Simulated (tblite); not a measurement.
## Run report: C$_{2}$H$_{6}$N$_{2}$O, frequency calculation

- system: C$_{2}$H$_{6}$N$_{2}$O
- method: GFN2-xTB, R-SCC (tblite 0.8.0)

The geometry was optimised with GFN2-xTB.

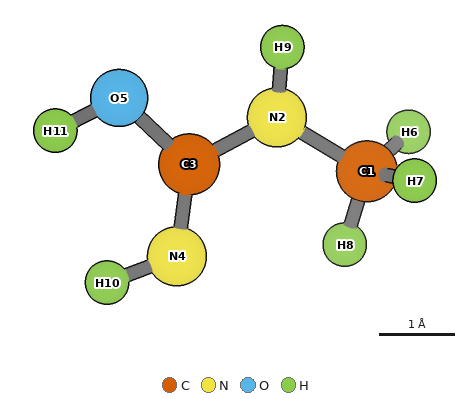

The input geometry (ball-and-stick view, seen at a tilt; atoms are numbered from 1 in the order of the input).

**Input file (script.py)**
```python
"""GFN2-xTB harmonic vibrations"""
import json
import numpy as np
from tblite.interface import Calculator
from tblite.interface import symbols_to_numbers
from ase.data import atomic_masses

symbols = list(map(str, np.loadtxt("start.xyz", skiprows=2, usecols=0, dtype=str, ndmin=1)))
numbers = np.array(symbols_to_numbers(symbols))
positions = np.loadtxt("start.xyz", skiprows=2, usecols=(1, 2, 3), ndmin=2) / 0.5291772

xtb = Calculator("GFN2-xTB", numbers, positions, charge=0, uhf=0)
xtb.set("verbosity", 0)
xtb.set("accuracy", 0.01)
sp = xtb.singlepoint()
h = 0.02  # bohr
n = positions.size
H, D = np.zeros((n, n)), np.zeros((n, 3))
for a in range(n):
    g, d = [], []
    for sign in (1, -1):
        x = positions.ravel().copy()
        x[a] += sign * h
        xtb.update(x.reshape(-1, 3))
        y = xtb.singlepoint()
        g.append(y.get('gradient').ravel())
        d.append(y.get('dipole'))
    H[a], D[a] = (g[0] - g[1]) / (2 * h), (d[0] - d[1]) / (2 * h)
mass = np.repeat(atomic_masses[numbers], 3)
H = (H + H.T) / 2 / np.sqrt(np.outer(mass, mass))
# project out translations and rotations
com = positions - atomic_masses[numbers] @ positions / atomic_masses[numbers].sum()
T = [np.tile(v, len(numbers)) for v in np.eye(3)] + [np.cross(com, v).ravel() for v in np.eye(3)]
U, sv, _ = np.linalg.svd((np.array(T) * np.sqrt(mass)).T)
Q = U[:, (sv > 1e-3 * sv.max()).sum():]
w, V = np.linalg.eigh(Q.T @ H @ Q)
freq = np.sign(w) * np.sqrt(np.abs(w)) * 5140.487
inten = (((Q @ V).T / np.sqrt(mass)) @ D) ** 2
inten = inten.sum(axis=1) * 974.88
print(f"E = {sp.get('energy'):.8f} Eh, max gradient {np.abs(sp.get('gradient')).max():.2e} Eh/bohr")
print("mode   frequency/cm^-1   IR/(km/mol)")
for i, (v, s) in enumerate(zip(freq, inten), 1):
    print(f"{i:4d} {v:14.2f} {s:14.3f}")
zpe = freq[freq > 0].sum() / 2 / 219474.63
print(f"imaginary modes: {(freq < -10).sum()}, zero-point energy {zpe:.6f} Eh = {zpe * 2625.4996:.4f} kJ/mol")
out = {k: np.asarray(sp.get(k)).tolist() for k in ("energy", "gradient", "charges", "dipole", "orbital-energies", "orbital-occupations")}
out.update(symbols=symbols, positions=(positions * 0.529177210903).tolist(), frequencies=freq.tolist(), intensities=inten.tolist(), zpe=zpe)
json.dump(out, open("results.json", "w"))
```

**File start.xyz**
```
11
start geometry
C     -1.192710     0.574429     0.936558
N     -0.339408    -0.482219     0.462633
C      0.586202    -0.280750    -0.501032
N      0.631519     0.781513    -1.182379
O      1.395421    -1.382494    -0.628174
H     -2.199896     0.189422     1.098931
H     -0.821860     1.010611     1.869025
H     -1.209908     1.342426     0.167438
H     -0.200522    -1.292386     1.044503
H      1.340457     0.801730    -1.905978
H      2.010694    -1.262292    -1.361524
```

Run as:
```bash
python script.py
```

**What the program printed**
```
E = -17.24435085 Eh, max gradient 2.98e-05 Eh/bohr
mode   frequency/cm^-1   IR/(km/mol)
   1          87.85          6.318
   2         136.83          8.829
   3         250.91          8.671
   4         401.82         58.007
   5         452.23        169.560
   6         465.35         28.315
   7         575.82         25.612
   8         628.71         47.366
   9         740.83        132.126
  10         914.51         25.663
  11        1064.01        119.741
  12        1097.31        163.749
  13        1111.20         24.296
  14        1144.31         56.166
  15        1177.23         49.649
  16        1260.16         29.115
  17        1389.77          5.885
  18        1451.73        246.825
  19        1467.90         13.391
  20        1486.68         40.289
  21        1757.11        513.000
  22        2939.55         53.646
  23        2993.45         40.191
  24        3054.49          2.819
  25        3406.76         13.071
  26        3475.04          7.022
  27        3530.63         17.446
imaginary modes: 0, zero-point energy 0.087623 Eh = 230.0550 kJ/mol
```

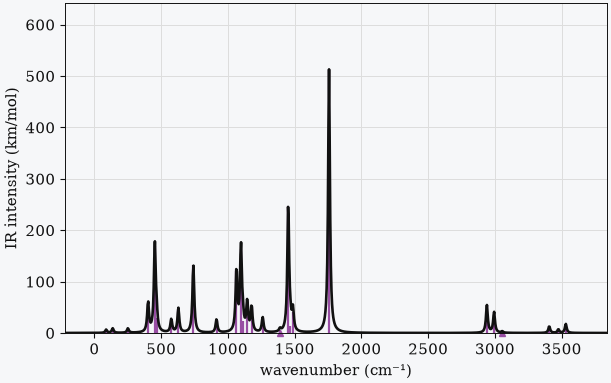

Harmonic infrared spectrum, unscaled: sticks (degenerate modes added up, dark ones marked on the axis) with a Lorentzian envelope of 16 cm⁻¹ full width, scaled to the tallest stick. 27 modes from 88 to 3531 cm⁻¹, none imaginary. The strongest line is at 1757 cm⁻¹ (513 km/mol).

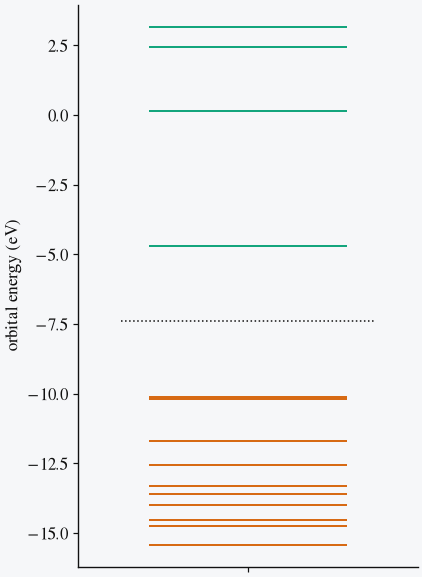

Orbital energies near the frontier; the dotted line parts filled from empty levels, and levels within 0.02 eV of each other stand side by side. Highest filled −10.11 eV, lowest empty −4.70 eV, 5.41 eV apart.

**Summary**

- outcome: converged
- total energy: −17.244351 hartree
- basis functions: 26
- largest force: 0.002 eV/Å
- HOMO: −10.11 eV
- LUMO: −4.70 eV
- zero-point energy: 0.087623 hartree
- dipole moment: 1.55 D
- wavenumbers, lowest and highest: 88 and 3531 cm⁻¹
- hardware: 1 thread of Arm Neoverse V2, 24 GiB of memory available, shared host
- peak memory: 0.069 GiB

**Notes**

Settings chosen away from the usual ones: displacement. These settings are looser than, or depart from, a standard set-up, so the numbers are not reference values for this system.

The tblite run behind this (11 atoms in its input) took 0.3 s on one thread of Arm Neoverse V2. The machine was shared, so the time is rough.
